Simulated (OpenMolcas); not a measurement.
# doublet FH+: a chain of runs

We compute a single-point energy (ROHF/pcseg-0), then a single-point energy (FCI/pcseg-0) of doublet FH+. 

The calculation is run with OpenMolcas 26.06.

## (1) Starting point

FH+: 2 atoms, total charge +1, spin state doublet. SMILES of the parent species: `F`. Geometry: relaxed at PBE0-D4/def2-TZVP. That shape belongs to the parent species and isn't relaxed for this state.

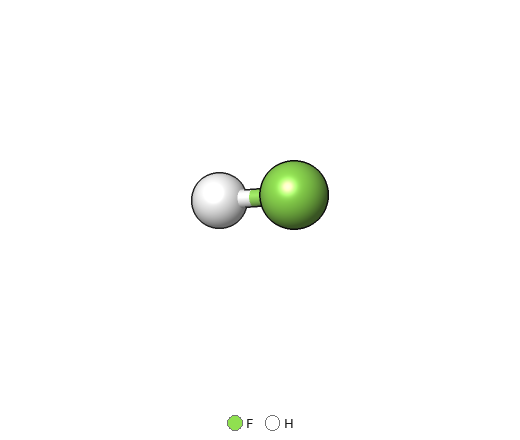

The structure, seen from a chosen angle (fluorine green, hydrogen white).

## (2) A single-point energy at ROHF/pcseg-0 (run 1)

Contents of step1.inp:

```
>>> EXPORT MOLCAS_PRINT=2

&GATEWAY
  BASLIB
  $CurrDir
  COORD
  2
  angstrom
  F       -0.390000       0.144600      -0.196400
  H        0.390000      -0.144600       0.196400
  BASIS
  pcseg-0
  GROUP
  NoSym

&SEWARD

&SCF
  UHF
  CHARGE
  1
  SPIN
  2
  PRORBITALS
  1 1

&RASSCF
  FILEORB
  $Project.UnaOrb
  SPIN
  2
  NACTEL
  1 0 0
  INACTIVE
  4
  RAS2
  1
  OUTORBITALS
  Canonical
  ORBLISTING
  Nothing
```

The basis set pcseg-0 is read from a file made from the Basis Set Exchange's data (not shown).

Run with:

```sh
$ export MOLCAS_MEM=1860
$ pymolcas step1.inp > step1.log
```

Output, shortened:

```text
--- Start Module: gateway ---
[...]
       Convergence after  20 Iterations
[...]
      Convergence after  5 iterations
[...]
      printout of CI-coefficients larger than  0.05 for root  1
[... 1 line left out ...]
      conf/sym  1     Coeff  Weight
[... 6 lines left out ...]
      *                                                    Final results                                                     *
[... 6 lines left out ...]
      RASSCF energy for state  1                    -99.17355470
[... 9 lines left out ...]
      Final state energy(ies):
[...]
::    RASSCF root number  1 Total energy:    -99.17355470
[...]
      Total electronic charge=    9.000000
      Total            charge=    1.000000
[...]
      Dipole Moment (debye):
      Origin of the operator (angstrom)=   -0.3507    0.1300   -0.1766
                   X=  2.3376E+00               Y= -8.6670E-01               Z=  1.1772E+00           Total=  2.7570E+00
      Center of Charge (angstrom)
[...]
--- Stop Module: rasscf /rc=_RC_ALL_IS_WELL_ ---
[...]
```

Wall time 3.6 s (1 thread of AMD EPYC 7R43 (Zen 3), shared host); peak memory 0.37 GiB.

## (3) A single-point energy at FCI/pcseg-0 (run 2)

Contents of step2.input:

```
* FH full CI

&GATEWAY
 BasLib=$CurrDir
 Coord
 2
 angstrom
 F       -0.390000       0.144600      -0.196400
 H        0.390000      -0.144600       0.196400
 Basis=pcseg-0
 Group=NoSym

&SEWARD

&RASSCF
 FileOrb=$CurrDir/step1.RasOrb
 Spin=2
 Nactel=7 0 0
 Inactive=1
 Ras2=10
 CIRoot=3 3 1
 OrbListing=Nothing
 OrbAppear=Compact
 CIOnly
```

The basis set pcseg-0 is read from a file made from the Basis Set Exchange's data (not shown).

Run with:

```sh
$ export MOLCAS_MEM=1860
$ pymolcas step2.input > step2.log
```

Output, shortened:

```text
--- Start Module: gateway ---
[...]
      printout of CI-coefficients larger than  0.05 for root  2
[... 1 line left out ...]
      conf/sym  1111111111     Coeff  Weight
[... 3 lines left out ...]
      energy=     -99.132967
[... 3 lines left out ...]
      Natural orbitals and occupation numbers for root  1
[... 5 lines left out ...]
      Natural orbitals and occupation numbers for root  3
[... 6 lines left out ...]
++    Final optimization conditions:
[... 13 lines left out ...]
      Final state energy(ies):
[...]
::    RASSCF root number  2 Total energy:    -99.27401997
[...]
      Total electronic charge=    9.000000
      Total            charge=    1.000000
[...]
      Dipole Moment (debye):
      Origin of the operator (angstrom)=   -0.3507    0.1300   -0.1766
                   X=  2.2523E+00               Y= -8.3508E-01               Z=  1.1342E+00           Total=  2.6564E+00
      Center of Charge (angstrom)
[...]
--- Stop Module: rasscf /rc=_RC_ALL_IS_WELL_ ---
[...]
```

Wall time 2.8 s (1 thread of AMD EPYC 7R43 (Zen 3), shared host); peak memory 0.37 GiB.

## (4) Results

| quantity | value |
| --- | --- |
| run 1, ROHF/pcseg-0: total energy | -99.17355 Eh |
| run 2, FCI/pcseg-0: total energy | -99.27402 Eh |
| run 2, FCI/pcseg-0: lowest excitation energy within this active space | 3.84 eV |
